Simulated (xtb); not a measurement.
## Geometry relaxation of C3H6N (part 1 of 3)

The run: geometry relaxation of C3H6N, multiplicity 2, SMILES C=C[N]C. Method and program: GFN2-xTB, ALPB solvent toluene (xtb 6.7.1 later snapshot).

The geometry comes from this level: PBE0-D4/def2-TZVP.

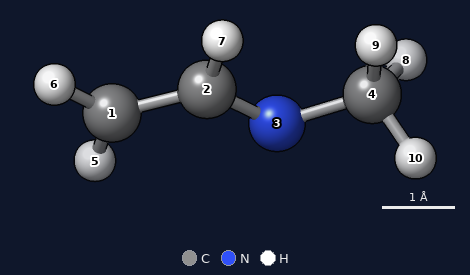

*The structure as given in the input (ball-and-stick view, seen at a tilt; atoms are numbered from 1 in the order of the input).*

Bond lengths as drawn: C–C 1.39 Å, C–H 1.08 to 1.10 Å and C–N 1.31 to 1.43 Å.

**Input (start.xyz)**
```
10
start
C     -0.942300     1.415600    -1.014000
C     -0.066500     0.623700    -0.287000
N     -0.374700    -0.598000     0.059400
C      0.601700    -1.327700     0.808000
H     -1.907200     1.020500    -1.305700
H     -0.678500     2.426100    -1.296900
H      0.905700     1.049900    -0.003400
H      0.855000    -2.248100     0.270500
H      1.526400    -0.768300     1.011300
H      0.163500    -1.645000     1.760800
```

**File xtb.inp**
```
$chrg 0
$spin 1
$end
```

Run on 1 thread of Arm Neoverse V1, 24 GiB of memory available, shared host.

Launch command:
```bash
xtb start.xyz --alpb toluene --ohess --input xtb.inp --parallel 1 > start.out
```

**What the program printed**
```
* xtb version 6.7.1
   ID    Z sym.   atoms
    1    6 C      1, 2, 4
    2    7 N      3
    3    1 H      5-10

           -------------------------------------------------
          |                Calculation Setup                |
           -------------------------------------------------

          program call               : xtb start.xyz --alpb toluene --ohess --input xtb.inp --parallel 1
          coordinate file            : start.xyz
          omp threads                :                     1

           -------------------------------------------------
          |                 G F N 2 - x T B                 |
           -------------------------------------------------

      * Hamiltonian:
        H0-scaling (s, p, d)           1.850000    2.230000    2.230000
        zeta-weighting                 0.500000
      * Dispersion:
        s8                             2.700000
        a1                             0.520000
        a2                             5.000000
        s9                             5.000000
      * Repulsion:
        kExp                           1.500000    1.000000
        rExp                           1.000000
      * Coulomb:
        alpha                          2.000000
        third order                    shell-resolved
        anisotropic                    true
        a3                             3.000000
        a5                             4.000000
        cn-shift                       1.200000
        cn-exp                         4.000000
        max-rad                        5.000000

      * Solvation model:               ALPB
        Solvent                        toluene
        Parameter file                 internal GFN2-xTB/ALPB
        Dielectric constant                7.0000E+00
        Reference state                gsolv [1 M gas/solution]
        Free energy shift                  2.2081E-03 Eh       1.3856E+00 kcal/mol
        Temperature                        2.9815E+02 K
        Density                            8.6700E-01 kg/L
        Solvent mass                       7.8110E+01 g/mol
        Interaction kernel             P16
        Born radius scaling (c1)           1.7172E+00
        Born radii integrator          GBOBC
        Born offset                        0.0000E+00 a0       0.0000E+00 AA
        H-bond correction              false
        Ion screening                  false
        Surface tension                    1.0000E-05 Eh       1.5569E+01 dyn/cm
        Grid points                               230 per atom

          ...................................................
          :                      SETUP                      :
          :.................................................:
          :  # basis functions                  22          :
          :  # atomic orbitals                  22          :
          :  # shells                           14          :
          :  # electrons                        23          :
          :  max. iterations                   250          :
          :  Hamiltonian                  GFN2-xTB          :
          :  restarted?                      false          :
          :  GBSA solvation                   true          :
          :  PC potential                    false          :
          :  electronic temp.          300.0000000     K    :
          :  accuracy                    1.0000000          :
          :  -> integral cutoff          0.2500000E+02      :
          :  -> integral neglect         0.1000000E-07      :
          :  -> SCF convergence          0.1000000E-05 Eh   :
          :  -> wf. convergence          0.1000000E-03 e    :
          :  Broyden damping             0.4000000          :
          :  net charge                          0          :
          :  unpaired electrons                  1          :
          ...................................................

 iter      E             dE          RMSdq      gap      omega  full diag
   1    -12.4832592 -0.124833E+02  0.372E+00    4.28       0.0  T
   2    -12.4933731 -0.101139E-01  0.230E+00    4.34       1.0  T
   3    -12.4919300  0.144310E-02  0.632E-01    4.32       1.0  T
   4    -12.4935321 -0.160205E-02  0.450E-01    4.32       1.0  T
   5    -12.4947465 -0.121440E-02  0.738E-02    4.34       1.0  T
   6    -12.4947588 -0.123319E-04  0.406E-02    4.33       1.0  T
   7    -12.4947613 -0.255698E-05  0.578E-03    4.33       5.5  T
   8    -12.4947616 -0.262877E-06  0.162E-03    4.33      19.6  T
   9    -12.4947616 -0.109003E-08  0.501E-04    4.33      63.1  T
  10    -12.4947616 -0.161185E-08  0.791E-05    4.33     399.8  T

   *** convergence criteria satisfied after 10 iterations ***

         #    Occupation            Energy/Eh            Energy/eV
      -------------------------------------------------------------
         1        2.0000           -0.6410308             -17.4433
       ...           ...                  ...                  ...
         6        2.0000           -0.5080412             -13.8245
         7        2.0000           -0.5026512             -13.6778
         8        2.0000           -0.4638744             -12.6227
         9        2.0000           -0.4560019             -12.4084
        10        2.0000           -0.4474593             -12.1760
        11        2.0000           -0.3747852             -10.1984
        12        1.0000           -0.3492472              -9.5035 (HOMO)
        13                         -0.1901550              -5.1744 (LUMO)
        14                          0.0863888               2.3508
        15                          0.1192903               3.2461
        16                          0.1565224               4.2592
        17                          0.1804976               4.9116
       ...                                ...                  ...
        22                          0.5157159              14.0333
      -------------------------------------------------------------
                  HL-Gap            0.1590922 Eh            4.3291 eV
             Fermi-level           -0.3158587 Eh           -8.5950 eV

 SCC (total)                   0 d,  0 h,  0 min,  0.003 sec
 SCC setup                      ...        0 min,  0.000 sec (  6.235%)
 Dispersion                     ...        0 min,  0.000 sec (  1.261%)
 classical contributions        ...        0 min,  0.000 sec (  0.239%)
 integral evaluation            ...        0 min,  0.000 sec ( 11.060%)
 iterations                     ...        0 min,  0.002 sec ( 55.028%)
 molecular gradient             ...        0 min,  0.001 sec ( 23.198%)
 printout                       ...        0 min,  0.000 sec (  2.581%)

         :::::::::::::::::::::::::::::::::::::::::::::::::::::
         ::                     SUMMARY                     ::
         :::::::::::::::::::::::::::::::::::::::::::::::::::::
         :: total energy             -12.315444403942 Eh    ::
         :: w/o Gsasa/hb/shift       -12.310222354195 Eh    ::
         :: gradient norm              0.020865465303 Eh/a0 ::
         :: HOMO-LUMO gap              4.329119105062 eV    ::
         ::.................................................::
         :: SCC energy               -12.494761532396 Eh    ::
         :: -> isotropic ES            0.008513459381 Eh    ::
         :: -> anisotropic ES          0.003037880126 Eh    ::
         :: -> anisotropic XC          0.015860216813 Eh    ::
         :: -> dispersion             -0.004109921337 Eh    ::
         :: -> Gsolv                  -0.005693941829 Eh    ::
         ::    -> Gelec               -0.000471892082 Eh    ::
         ::    -> Gsasa               -0.007430192885 Eh    ::
         ::    -> Ghb                  0.000000000000 Eh    ::
         ::    -> Gshift               0.002208143139 Eh    ::
         :: repulsion energy           0.179317128454 Eh    ::
         :: add. restraining           0.000000000000 Eh    ::
         :: total charge              -0.000000000000 e     ::
         :::::::::::::::::::::::::::::::::::::::::::::::::::::

      -----------------------------------------------------------
     |                   =====================                   |
     |                        A N C O P T                        |
     |                   =====================                   |
     |               Approximate Normal Coordinate               |
     |                Rational Function Optimizer                |
      -----------------------------------------------------------

          ...................................................
          :                      SETUP                      :
          :.................................................:
          :   optimization level            normal          :
          :   max. optcycles                   200          :
          :   ANC micro-cycles                  20          :
          :   degrees of freedom                24          :
          :.................................................:
          :   RF solver                   davidson          :
          :   write xtbopt.log                true          :
          :   linear?                        false          :
          :   energy convergence         0.5000000E-05 Eh   :
          :   grad. convergence          0.1000000E-02 Eh/α :
          :   maximum RF displ.          1.0000000          :
          :   Hlow (freq-cutoff)         0.1000000E-01      :
          :   Hmax (freq-cutoff)         5.0000000          :
          :   S6 in model hess.         20.0000000          :
          ...................................................

generating ANC from exact Hessian ...
Using Lindh-Hessian (1995)
 Shifting diagonal of input Hessian by    5.2596390962751727E-003
 Lowest  eigenvalues of input Hessian
    0.000000    0.000000    0.000000    0.000000    0.000000    0.000000
    0.010000    0.015084    0.023592    0.025775    0.047977    0.053759
    0.084230    0.099456    0.099730    0.119387    0.128824    0.159384
 Highest eigenvalues
    1.078798    1.114814    1.219539    1.400066    1.651335    2.009199

........................................................................
.............................. CYCLE    1 ..............................
........................................................................

 iter      E             dE          RMSdq      gap      omega  full diag
   1    -12.4947616 -0.124948E+02  0.106E-05    4.33       0.0  T
   2    -12.4947616 -0.225597E-12  0.709E-06    4.33    4458.5  T
   3    -12.4947616 -0.250466E-12  0.390E-06    4.33    8112.3  T
     SCC iter.                  ...        0 min,  0.001 sec
     gradient                   ...        0 min,  0.001 sec
 * total energy  :   -12.3154444 Eh     change       -0.4211742E-11 Eh
   gradient norm :     0.0208653 Eh/α   predicted     0.0000000E+00 (-100.00%)
   displ. norm   :     0.0899380 α      lambda       -0.8354643E-03
   maximum displ.:     0.0654595 α      in ANC's #3, #8, #5, ...

........................................................................
.............................. CYCLE    2 ..............................
........................................................................

 iter      E             dE          RMSdq      gap      omega  full diag
   1    -12.5006974 -0.125007E+02  0.904E-02    4.38       0.0  T
   2    -12.5007014 -0.392949E-05  0.547E-02    4.38       1.0  T
   3    -12.5006967  0.463899E-05  0.327E-02    4.38       1.0  T
   4    -12.5007039 -0.713031E-05  0.361E-03    4.38       8.8  T
   5    -12.5007039 -0.421709E-07  0.199E-03    4.38      15.9  T
   6    -12.5007039 -0.537268E-08  0.792E-04    4.38      39.9  T
   7    -12.5007039 -0.136387E-08  0.168E-04    4.38     188.6  T
     SCC iter.                  ...        0 min,  0.001 sec
     gradient                   ...        0 min,  0.001 sec
 * total energy  :   -12.3159919 Eh     change       -0.5475273E-03 Eh
   gradient norm :     0.0081512 Eh/α   predicted    -0.4211132E-03 ( -23.09%)
   displ. norm   :     0.0634940 α      lambda       -0.1584138E-03
   maximum displ.:     0.0593723 α      in ANC's #3, #8, #7, ...

........................................................................
.............................. CYCLE    3 ..............................
........................................................................

 iter      E             dE          RMSdq      gap      omega  full diag
   1    -12.5027761 -0.125028E+02  0.434E-02    4.40       0.0  T
   2    -12.5027775 -0.140562E-05  0.260E-02    4.40       1.2  T
   3    -12.5027767  0.780173E-06  0.139E-02    4.40       2.3  T
   4    -12.5027780 -0.128267E-05  0.267E-03    4.40      11.8  T
   5    -12.5027780 -0.306235E-07  0.116E-03    4.40      27.2  T
   6    -12.5027780 -0.149675E-08  0.412E-04    4.40      76.7  T
   7    -12.5027780 -0.520176E-09  0.994E-05    4.40     318.0  T
     SCC iter.                  ...        0 min,  0.001 sec
     gradient                   ...        0 min,  0.001 sec
 * total energy  :   -12.3160811 Eh     change       -0.8921494E-04 Eh
   gradient norm :     0.0017546 Eh/α   predicted    -0.7952633E-04 ( -10.86%)
   displ. norm   :     0.0321058 α      lambda       -0.1108029E-04
   maximum displ.:     0.0315493 α      in ANC's #3, #8, #14, ...
```

The xtb run behind this (10 atoms in its input) took 0.19 s on one thread of Arm Neoverse V1. The machine was shared with other jobs.
